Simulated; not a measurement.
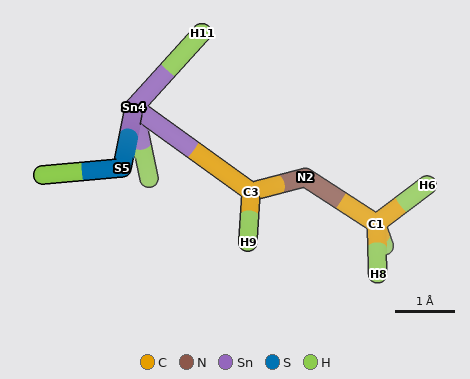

Figure 1. The starting structure (stick view, seen at a tilt; atoms are numbered from 1 in the order of the input). Sticks mark near contacts. Bond lengths as drawn: C–H 1.11 to 1.12 Å, C–N 1.25 to 1.45 Å, C–Sn 2.49 Å, H–S 1.36 Å, H–Sn 1.73 Å and S–Sn 2.46 Å.

C₂H₇NSSn: molecular dynamics (part 1 of 5)

- system: C₂H₇NSSn
- method: RKS PBE/def2-SVP

It belongs to a series of runs on one base structure; here: dynamics from the highest image of the converged band. Figures and captions count atoms from 1; the log counts them from 0 in places.

### The input
```yaml
crystal:
  periodic: [false, false, false]
  atoms:
    - { symbol: C, position_ang: [-0.142162, 1.332771, 2.044039] }
    - { symbol: "N", position_ang: [0.388068, 0.26941, 1.212454] }
    - { symbol: C, position_ang: [-0.120815, -0.053284, 0.113387] }
    - { symbol: Sn, position_ang: [0.865655, -1.695433, -1.475715] }
    - { symbol: S, position_ang: [-0.450068, -0.580771, -3.234198] }
    - { symbol: H, position_ang: [0.639843, 2.108716, 2.182841] }
    - { symbol: H, position_ang: [-0.363265, 0.930126, 3.055015] }
    - { symbol: H, position_ang: [-1.061013, 1.816552, 1.634012] }
    - { symbol: H, position_ang: [-1.058726, 0.36804, -0.342409] }
    - { symbol: H, position_ang: [-0.120434, -2.014422, -0.084423] }
    - { symbol: H, position_ang: [2.315692, -0.78789, -1.239035] }
    - { symbol: H, position_ang: [-0.815874, -1.749015, -3.831965] }
basis:
  gaussian: { orbitals: def2-SVP }
hamiltonian:
  xc: pbe
md:
  timestep: 0.5
  n_steps: 200
  ensemble: nve
  temperature: 100.0
  initial_velocities: maxwell_boltzmann
  seed: 6552
```

Hardware: 2 threads of Arm Neoverse V2, 24 GiB of memory available, shared host.

Command:
```bash
dft run input.yaml --threads 2 --pin off --max-ram 3072MiB --backend cpu --events-out ev --progress --plain --runs-dir out
```

### The program's output
```
Engine: dft, aarch64-unknown-linux-gnu
Functional definition: PBE
  parameter kappa = 0.804
  parameter beta = 0.06672455060314922
  exchange = pbe_x(kappa = kappa, mu = beta*pi^2/3)
  correlation = pbe_c(beta = beta)
1390 factors; their error is unknown
mean field evaluation 1: about -20314.6493 eV, gradient 6.2e1 eV
mean field evaluation 2: about -20142.5335 eV, gradient 1.9e2 eV
mean field evaluation 4: about -20323.8177 eV, gradient 3.6e1 eV
mean field evaluation 8: about -20326.7632 eV, gradient 5.1e-1 eV
mean field evaluation 16: about -20326.6996 eV, gradient 4.1e-4 eV
mean field -20326.69959788 eV, -746.9924322901 hartree, gradient 6.6e-6 eV, S^2 0.000000; 0 other end points of the search recorded, 0 dependent functions left out
the calculation of the forces begins
reference -20326.69964089 eV, -746.9924338707 hartree; 32, 32 occupied and 89, 89 virtual orbitals, 1390 factors
md step     0: t =     0.00 fs  T =   100.0 K  F+E_penalty+E_count = -20326.69959788 eV  E_kin = 0.129260 eV  conserved = -20326.57033788 eV  (33 SCF iters)
these checks for a lower state are left out or cut short: starts, cluster_reference, orbital_swaps, neighbouring_geometries, increment
1390 factors; their error is unknown
mean field -20326.69749380 eV, -746.9923549666 hartree, gradient 1.9e-5 eV, S^2 0.000000; 0 other end points of the search recorded, 0 dependent functions left out
the calculation of the forces begins
reference -20326.69753679 eV, -746.9923565467 hartree; 32, 32 occupied and 89, 89 virtual orbitals, 1390 factors
md step     1: t =     0.50 fs  T =    98.4 K  F+E_penalty+E_count = -20326.69749380 eV  E_kin = 0.127173 eV  conserved = -20326.57032079 eV  (36 SCF iters)
[... from here on the SCF iterations and repeated set-up lines of each step are left out, up to the last step ...]
md step     2: t =     1.00 fs  T =    93.8 K  F+E_penalty+E_count = -20326.69148705 eV  E_kin = 0.121223 eV  conserved = -20326.57026367 eV  (36 SCF iters)
md step     3: t =     1.50 fs  T =    86.9 K  F+E_penalty+E_count = -20326.68249743 eV  E_kin = 0.112319 eV  conserved = -20326.57017823 eV  (36 SCF iters)
md step     4: t =     2.00 fs  T =    78.8 K  F+E_penalty+E_count = -20326.67188912 eV  E_kin = 0.101807 eV  conserved = -20326.57008192 eV  (36 SCF iters)
md step     5: t =     2.50 fs  T =    70.6 K  F+E_penalty+E_count = -20326.66119455 eV  E_kin = 0.091201 eV  conserved = -20326.56999355 eV  (36 SCF iters)
md step     6: t =     3.00 fs  T =    63.4 K  F+E_penalty+E_count = -20326.65181717 eV  E_kin = 0.081888 eV  conserved = -20326.56992886 eV  (36 SCF iters)
md step     7: t =     3.50 fs  T =    57.9 K  F+E_penalty+E_count = -20326.64478548 eV  E_kin = 0.074889 eV  conserved = -20326.56989652 eV  (36 SCF iters)
md step     8: t =     4.00 fs  T =    54.7 K  F+E_penalty+E_count = -20326.64061538 eV  E_kin = 0.070718 eV  conserved = -20326.56989714 eV  (36 SCF iters)
md step     9: t =     4.50 fs  T =    53.7 K  F+E_penalty+E_count = -20326.63930048 eV  E_kin = 0.069376 eV  conserved = -20326.56992439 eV  (36 SCF iters)
md step    10: t =     5.00 fs  T =    54.5 K  F+E_penalty+E_count = -20326.64041403 eV  E_kin = 0.070447 eV  conserved = -20326.56996736 eV  (36 SCF iters)
md step    11: t =     5.50 fs  T =    56.7 K  F+E_penalty+E_count = -20326.64328142 eV  E_kin = 0.073268 eV  conserved = -20326.57001374 eV  (36 SCF iters)
md step    12: t =     6.00 fs  T =    59.7 K  F+E_penalty+E_count = -20326.64717331 eV  E_kin = 0.077120 eV  conserved = -20326.57005288 eV  (36 SCF iters)
md step    13: t =     6.50 fs  T =    63.0 K  F+E_penalty+E_count = -20326.65147355 eV  E_kin = 0.081395 eV  conserved = -20326.57007808 eV  (36 SCF iters)
md step    14: t =     7.00 fs  T =    66.3 K  F+E_penalty+E_count = -20326.65578585 eV  E_kin = 0.085699 eV  conserved = -20326.57008716 eV  (36 SCF iters)
md step    15: t =     7.50 fs  T =    69.5 K  F+E_penalty+E_count = -20326.65996119 eV  E_kin = 0.089877 eV  conserved = -20326.57008384 eV  (36 SCF iters)
md step    16: t =     8.00 fs  T =    72.7 K  F+E_penalty+E_count = -20326.66403935 eV  E_kin = 0.093964 eV  conserved = -20326.57007583 eV  (36 SCF iters)
md step    17: t =     8.50 fs  T =    75.9 K  F+E_penalty+E_count = -20326.66812864 eV  E_kin = 0.098057 eV  conserved = -20326.57007213 eV  (36 SCF iters)
md step    18: t =     9.00 fs  T =    79.1 K  F+E_penalty+E_count = -20326.67226830 eV  E_kin = 0.102189 eV  conserved = -20326.57007921 eV  (34 SCF iters)
md step    19: t =     9.50 fs  T =    82.2 K  F+E_penalty+E_count = -20326.67633106 eV  E_kin = 0.106233 eV  conserved = -20326.57009806 eV  (36 SCF iters)
md step    20: t =    10.00 fs  T =    85.0 K  F+E_penalty+E_count = -20326.68001235 eV  E_kin = 0.109889 eV  conserved = -20326.57012298 eV  (36 SCF iters)
md step    21: t =    10.50 fs  T =    87.2 K  F+E_penalty+E_count = -20326.68292079 eV  E_kin = 0.112778 eV  conserved = -20326.57014325 eV  (36 SCF iters)
md step    22: t =    11.00 fs  T =    88.7 K  F+E_penalty+E_count = -20326.68474216 eV  E_kin = 0.114594 eV  conserved = -20326.57014771 eV  (36 SCF iters)
md step    23: t =    11.50 fs  T =    89.2 K  F+E_penalty+E_count = -20326.68541377 eV  E_kin = 0.115285 eV  conserved = -20326.57012857 eV  (36 SCF iters)
md step    24: t =    12.00 fs  T =    89.1 K  F+E_penalty+E_count = -20326.68524282 eV  E_kin = 0.115157 eV  conserved = -20326.57008547 eV  (35 SCF iters)
md step    25: t =    12.50 fs  T =    88.9 K  F+E_penalty+E_count = -20326.68491491 eV  E_kin = 0.114890 eV  conserved = -20326.57002525 eV  (35 SCF iters)
md step    26: t =    13.00 fs  T =    89.3 K  F+E_penalty+E_count = -20326.68538377 eV  E_kin = 0.115423 eV  conserved = -20326.56996076 eV  (35 SCF iters)
md step    27: t =    13.50 fs  T =    91.1 K  F+E_penalty+E_count = -20326.68766962 eV  E_kin = 0.117763 eV  conserved = -20326.56990667 eV  (36 SCF iters)
md step    28: t =    14.00 fs  T =    95.0 K  F+E_penalty+E_count = -20326.69262932 eV  E_kin = 0.122755 eV  conserved = -20326.56987456 eV  (36 SCF iters)
md step    29: t =    14.50 fs  T =   101.3 K  F+E_penalty+E_count = -20326.70077103 eV  E_kin = 0.130900 eV  conserved = -20326.56987058 eV  (35 SCF iters)
md step    30: t =    15.00 fs  T =   110.1 K  F+E_penalty+E_count = -20326.71216264 eV  E_kin = 0.142270 eV  conserved = -20326.56989284 eV  (35 SCF iters)
md step    31: t =    15.50 fs  T =   121.1 K  F+E_penalty+E_count = -20326.72645628 eV  E_kin = 0.156522 eV  conserved = -20326.56993384 eV  (35 SCF iters)
md step    32: t =    16.00 fs  T =   133.9 K  F+E_penalty+E_count = -20326.74300472 eV  E_kin = 0.173022 eV  conserved = -20326.56998300 eV  (35 SCF iters)
md step    33: t =    16.50 fs  T =   147.8 K  F+E_penalty+E_count = -20326.76102906 eV  E_kin = 0.191000 eV  conserved = -20326.57002935 eV  (35 SCF iters)
md step    34: t =    17.00 fs  T =   162.3 K  F+E_penalty+E_count = -20326.77979431 eV  E_kin = 0.209731 eV  conserved = -20326.57006332 eV  (35 SCF iters)
md step    35: t =    17.50 fs  T =   176.9 K  F+E_penalty+E_count = -20326.79876174 eV  E_kin = 0.228683 eV  conserved = -20326.57007826 eV  (35 SCF iters)
md step    36: t =    18.00 fs  T =   191.6 K  F+E_penalty+E_count = -20326.81769809 eV  E_kin = 0.247628 eV  conserved = -20326.57006988 eV  (35 SCF iters)
md step    37: t =    18.50 fs  T =   206.3 K  F+E_penalty+E_count = -20326.83673542 eV  E_kin = 0.266697 eV  conserved = -20326.57003880 eV  (35 SCF iters)
md step    38: t =    19.00 fs  T =   221.6 K  F+E_penalty+E_count = -20326.85636527 eV  E_kin = 0.286376 eV  conserved = -20326.56998883 eV  (34 SCF iters)
md step    39: t =    19.50 fs  T =   237.8 K  F+E_penalty+E_count = -20326.87736905 eV  E_kin = 0.307441 eV  conserved = -20326.56992853 eV  (35 SCF iters)
md step    40: t =    20.00 fs  T =   255.9 K  F+E_penalty+E_count = -20326.90068234 eV  E_kin = 0.330813 eV  conserved = -20326.56986928 eV  (34 SCF iters)
md step    41: t =    20.50 fs  T =   276.5 K  F+E_penalty+E_count = -20326.92721953 eV  E_kin = 0.357397 eV  conserved = -20326.56982260 eV  (34 SCF iters)
md step    42: t =    21.00 fs  T =   300.1 K  F+E_penalty+E_count = -20326.95769963 eV  E_kin = 0.387903 eV  conserved = -20326.56979687 eV  (34 SCF iters)
md step    43: t =    21.50 fs  T =   327.0 K  F+E_penalty+E_count = -20326.99252127 eV  E_kin = 0.422725 eV  conserved = -20326.56979579 eV  (34 SCF iters)
md step    44: t =    22.00 fs  T =   357.3 K  F+E_penalty+E_count = -20327.03171693 eV  E_kin = 0.461900 eV  conserved = -20326.56981726 eV  (34 SCF iters)
md step    45: t =    22.50 fs  T =   390.8 K  F+E_penalty+E_count = -20327.07499133 eV  E_kin = 0.505135 eV  conserved = -20326.56985618 eV  (34 SCF iters)
md step    46: t =    23.00 fs  T =   427.0 K  F+E_penalty+E_count = -20327.12181065 eV  E_kin = 0.551904 eV  conserved = -20326.56990642 eV  (34 SCF iters)
md step    47: t =    23.50 fs  T =   465.4 K  F+E_penalty+E_count = -20327.17150169 eV  E_kin = 0.601537 eV  conserved = -20326.56996439 eV  (33 SCF iters)
md step    48: t =    24.00 fs  T =   505.4 K  F+E_penalty+E_count = -20327.22331715 eV  E_kin = 0.653288 eV  conserved = -20326.57002866 eV  (33 SCF iters)
md step    49: t =    24.50 fs  T =   546.5 K  F+E_penalty+E_count = -20327.27645528 eV  E_kin = 0.706355 eV  conserved = -20326.57010042 eV  (33 SCF iters)
md step    50: t =    25.00 fs  T =   587.9 K  F+E_penalty+E_count = -20327.33004106 eV  E_kin = 0.759860 eV  conserved = -20326.57018062 eV  (33 SCF iters)
md step    51: t =    25.50 fs  T =   628.8 K  F+E_penalty+E_count = -20327.38310677 eV  E_kin = 0.812839 eV  conserved = -20326.57026826 eV  (32 SCF iters)
md step    52: t =    26.00 fs  T =   668.6 K  F+E_penalty+E_count = -20327.43460676 eV  E_kin = 0.864249 eV  conserved = -20326.57035796 eV  (32 SCF iters)
md step    53: t =    26.50 fs  T =   706.4 K  F+E_penalty+E_count = -20327.48348779 eV  E_kin = 0.913046 eV  conserved = -20326.57044170 eV  (32 SCF iters)
md step    54: t =    27.00 fs  T =   741.4 K  F+E_penalty+E_count = -20327.52879570 eV  E_kin = 0.958283 eV  conserved = -20326.57051227 eV  (32 SCF iters)
md step    55: t =    27.50 fs  T =   773.0 K  F+E_penalty+E_count = -20327.56977678 eV  E_kin = 0.999212 eV  conserved = -20326.57056486 eV  (33 SCF iters)
md step    56: t =    28.00 fs  T =   801.0 K  F+E_penalty+E_count = -20327.60594549 eV  E_kin = 1.035348 eV  conserved = -20326.57059776 eV  (33 SCF iters)
md step    57: t =    28.50 fs  T =   825.1 K  F+E_penalty+E_count = -20327.63711269 eV  E_kin = 1.066503 eV  conserved = -20326.57060986 eV  (33 SCF iters)
md step    58: t =    29.00 fs  T =   845.4 K  F+E_penalty+E_count = -20327.66338572 eV  E_kin = 1.092783 eV  conserved = -20326.57060304 eV  (32 SCF iters)
md step    59: t =    29.50 fs  T =   862.3 K  F+E_penalty+E_count = -20327.68513139 eV  E_kin = 1.114549 eV  conserved = -20326.57058220 eV  (33 SCF iters)
md step    60: t =    30.00 fs  T =   876.0 K  F+E_penalty+E_count = -20327.70291297 eV  E_kin = 1.132362 eV  conserved = -20326.57055095 eV  (32 SCF iters)
md step    61: t =    30.50 fs  T =   887.3 K  F+E_penalty+E_count = -20327.71743329 eV  E_kin = 1.146921 eV  conserved = -20326.57051221 eV  (32 SCF iters)
md step    62: t =    31.00 fs  T =   896.7 K  F+E_penalty+E_count = -20327.72948186 eV  E_kin = 1.159011 eV  conserved = -20326.57047102 eV  (32 SCF iters)
md step    63: t =    31.50 fs  T =   904.7 K  F+E_penalty+E_count = -20327.73985701 eV  E_kin = 1.169423 eV  conserved = -20326.57043389 eV  (34 SCF iters)
md step    64: t =    32.00 fs  T =   912.0 K  F+E_penalty+E_count = -20327.74926037 eV  E_kin = 1.178852 eV  conserved = -20326.57040829 eV  (33 SCF iters)
md step    65: t =    32.50 fs  T =   918.9 K  F+E_penalty+E_count = -20327.75819061 eV  E_kin = 1.187793 eV  conserved = -20326.57039803 eV  (33 SCF iters)
md step    66: t =    33.00 fs  T =   925.6 K  F+E_penalty+E_count = -20327.76687909 eV  E_kin = 1.196474 eV  conserved = -20326.57040521 eV  (33 SCF iters)
md step    67: t =    33.50 fs  T =   932.1 K  F+E_penalty+E_count = -20327.77526599 eV  E_kin = 1.204838 eV  conserved = -20326.57042777 eV  (33 SCF iters)
md step    68: t =    34.00 fs  T =   938.1 K  F+E_penalty+E_count = -20327.78303187 eV  E_kin = 1.212571 eV  conserved = -20326.57046070 eV  (33 SCF iters)
md step    69: t =    34.50 fs  T =   943.2 K  F+E_penalty+E_count = -20327.78968034 eV  E_kin = 1.219183 eV  conserved = -20326.57049712 eV  (33 SCF iters)
md step    70: t =    35.00 fs  T =   947.0 K  F+E_penalty+E_count = -20327.79464072 eV  E_kin = 1.224109 eV  conserved = -20326.57053219 eV  (34 SCF iters)
md step    71: t =    35.50 fs  T =   949.1 K  F+E_penalty+E_count = -20327.79733842 eV  E_kin = 1.226772 eV  conserved = -20326.57056615 eV  (34 SCF iters)
md step    72: t =    36.00 fs  T =   948.9 K  F+E_penalty+E_count = -20327.79720946 eV  E_kin = 1.226610 eV  conserved = -20326.57059925 eV  (33 SCF iters)
md step    73: t =    36.50 fs  T =   946.2 K  F+E_penalty+E_count = -20327.79369649 eV  E_kin = 1.223065 eV  conserved = -20326.57063131 eV  (33 SCF iters)
md step    74: t =    37.00 fs  T =   940.4 K  F+E_penalty+E_count = -20327.78625152 eV  E_kin = 1.215591 eV  conserved = -20326.57066032 eV  (33 SCF iters)
md step    75: t =    37.50 fs  T =   931.2 K  F+E_penalty+E_count = -20327.77436167 eV  E_kin = 1.203678 eV  conserved = -20326.57068385 eV  (33 SCF iters)
md step    76: t =    38.00 fs  T =   918.2 K  F+E_penalty+E_count = -20327.75759301 eV  E_kin = 1.186894 eV  conserved = -20326.57069903 eV  (33 SCF iters)
md step    77: t =    38.50 fs  T =   901.2 K  F+E_penalty+E_count = -20327.73564396 eV  E_kin = 1.164943 eV  conserved = -20326.57070128 eV  (33 SCF iters)
md step    78: t =    39.00 fs  T =   880.2 K  F+E_penalty+E_count = -20327.70839978 eV  E_kin = 1.137711 eV  conserved = -20326.57068915 eV  (33 SCF iters)
md step    79: t =    39.50 fs  T =   855.1 K  F+E_penalty+E_count = -20327.67595945 eV  E_kin = 1.105297 eV  conserved = -20326.57066245 eV  (31 SCF iters)
md step    80: t =    40.00 fs  T =   826.3 K  F+E_penalty+E_count = -20327.63864253 eV  E_kin = 1.068021 eV  conserved = -20326.57062105 eV  (34 SCF iters)
md step    81: t =    40.50 fs  T =   794.1 K  F+E_penalty+E_count = -20327.59699070 eV  E_kin = 1.026426 eV  conserved = -20326.57056480 eV  (33 SCF iters)
md step    82: t =    41.00 fs  T =   759.2 K  F+E_penalty+E_count = -20327.55177271 eV  E_kin = 0.981280 eV  conserved = -20326.57049317 eV  (34 SCF iters)
md step    83: t =    41.50 fs  T =   722.3 K  F+E_penalty+E_count = -20327.50399372 eV  E_kin = 0.933588 eV  conserved = -20326.57040618 eV  (33 SCF iters)
md step    84: t =    42.00 fs  T =   684.4 K  F+E_penalty+E_count = -20327.45490086 eV  E_kin = 0.884596 eV  conserved = -20326.57030505 eV  (33 SCF iters)
md step    85: t =    42.50 fs  T =   646.6 K  F+E_penalty+E_count = -20327.40597172 eV  E_kin = 0.835779 eV  conserved = -20326.57019280 eV  (33 SCF iters)
md step    86: t =    43.00 fs  T =   610.2 K  F+E_penalty+E_count = -20327.35886521 eV  E_kin = 0.788789 eV  conserved = -20326.57007633 eV  (33 SCF iters)
md step    87: t =    43.50 fs  T =   576.6 K  F+E_penalty+E_count = -20327.31531212 eV  E_kin = 0.745345 eV  conserved = -20326.56996706 eV  (33 SCF iters)
md step    88: t =    44.00 fs  T =   547.0 K  F+E_penalty+E_count = -20327.27694649 eV  E_kin = 0.707069 eV  conserved = -20326.56987744 eV  (33 SCF iters)
md step    89: t =    44.50 fs  T =   522.4 K  F+E_penalty+E_count = -20327.24511381 eV  E_kin = 0.675295 eV  conserved = -20326.56981847 eV  (34 SCF iters)
md step    90: t =    45.00 fs  T =   503.6 K  F+E_penalty+E_count = -20327.22069823 eV  E_kin = 0.650901 eV  conserved = -20326.56979721 eV  (33 SCF iters)
md step    91: t =    45.50 fs  T =   490.6 K  F+E_penalty+E_count = -20327.20401024 eV  E_kin = 0.634195 eV  conserved = -20326.56981514 eV  (33 SCF iters)
md step    92: t =    46.00 fs  T =   483.4 K  F+E_penalty+E_count = -20327.19476320 eV  E_kin = 0.624896 eV  conserved = -20326.56986715 eV  (33 SCF iters)
md step    93: t =    46.50 fs  T =   481.4 K  F+E_penalty+E_count = -20327.19214622 eV  E_kin = 0.622202 eV  conserved = -20326.56994393 eV  (33 SCF iters)
md step    94: t =    47.00 fs  T =   483.5 K  F+E_penalty+E_count = -20327.19496947 eV  E_kin = 0.624936 eV  conserved = -20326.57003312 eV  (33 SCF iters)
md step    95: t =    47.50 fs  T =   488.7 K  F+E_penalty+E_count = -20327.20185145 eV  E_kin = 0.631729 eV  conserved = -20326.57012222 eV  (33 SCF iters)
md step    96: t =    48.00 fs  T =   496.1 K  F+E_penalty+E_count = -20327.21141144 eV  E_kin = 0.641211 eV  conserved = -20326.57020083 eV  (33 SCF iters)
md step    97: t =    48.50 fs  T =   504.5 K  F+E_penalty+E_count = -20327.22243777 eV  E_kin = 0.652177 eV  conserved = -20326.57026093 eV  (32 SCF iters)
md step    98: t =    49.00 fs  T =   513.5 K  F+E_penalty+E_count = -20327.23401236 eV  E_kin = 0.663714 eV  conserved = -20326.57029813 eV  (32 SCF iters)
md step    99: t =    49.50 fs  T =   522.4 K  F+E_penalty+E_count = -20327.24557386 eV  E_kin = 0.675261 eV  conserved = -20326.57031306 eV  (33 SCF iters)
md step   100: t =    50.00 fs  T =   531.2 K  F+E_penalty+E_count = -20327.25690951 eV  E_kin = 0.686599 eV  conserved = -20326.57031001 eV  (33 SCF iters)
md step   101: t =    50.50 fs  T =   539.8 K  F+E_penalty+E_count = -20327.26808744 eV  E_kin = 0.697791 eV  conserved = -20326.57029609 eV  (34 SCF iters)
md step   102: t =    51.00 fs  T =   548.6 K  F+E_penalty+E_count = -20327.27934965 eV  E_kin = 0.709072 eV  conserved = -20326.57027754 eV  (34 SCF iters)
md step   103: t =    51.50 fs  T =   557.6 K  F+E_penalty+E_count = -20327.29100280 eV  E_kin = 0.720742 eV  conserved = -20326.57026036 eV  (34 SCF iters)
md step   104: t =    52.00 fs  T =   567.1 K  F+E_penalty+E_count = -20327.30332702 eV  E_kin = 0.733079 eV  conserved = -20326.57024838 eV  (34 SCF iters)
md step   105: t =    52.50 fs  T =   577.3 K  F+E_penalty+E_count = -20327.31652235 eV  E_kin = 0.746281 eV  conserved = -20326.57024093 eV  (34 SCF iters)
md step   106: t =    53.00 fs  T =   588.3 K  F+E_penalty+E_count = -20327.33070481 eV  E_kin = 0.760468 eV  conserved = -20326.57023657 eV  (33 SCF iters)
md step   107: t =    53.50 fs  T =   600.1 K  F+E_penalty+E_count = -20327.34593547 eV  E_kin = 0.775703 eV  conserved = -20326.57023208 eV  (33 SCF iters)
md step   108: t =    54.00 fs  T =   612.8 K  F+E_penalty+E_count = -20327.36227306 eV  E_kin = 0.792049 eV  conserved = -20326.57022426 eV  (33 SCF iters)
md step   109: t =    54.50 fs  T =   626.3 K  F+E_penalty+E_count = -20327.37982189 eV  E_kin = 0.809610 eV  conserved = -20326.57021208 eV  (33 SCF iters)
md step   110: t =    55.00 fs  T =   641.0 K  F+E_penalty+E_count = -20327.39874716 eV  E_kin = 0.828550 eV  conserved = -20326.57019741 eV  (33 SCF iters)
md step   111: t =    55.50 fs  T =   656.9 K  F+E_penalty+E_count = -20327.41924184 eV  E_kin = 0.849056 eV  conserved = -20326.57018564 eV  (33 SCF iters)
```

Timing: the PBE/def2-SVP dynamics run behind this (12 atoms in its input) took 7.3 min of wall time on 2 threads of Arm Neoverse V2. The machine was shared, so the time is rough. The program was a development build.
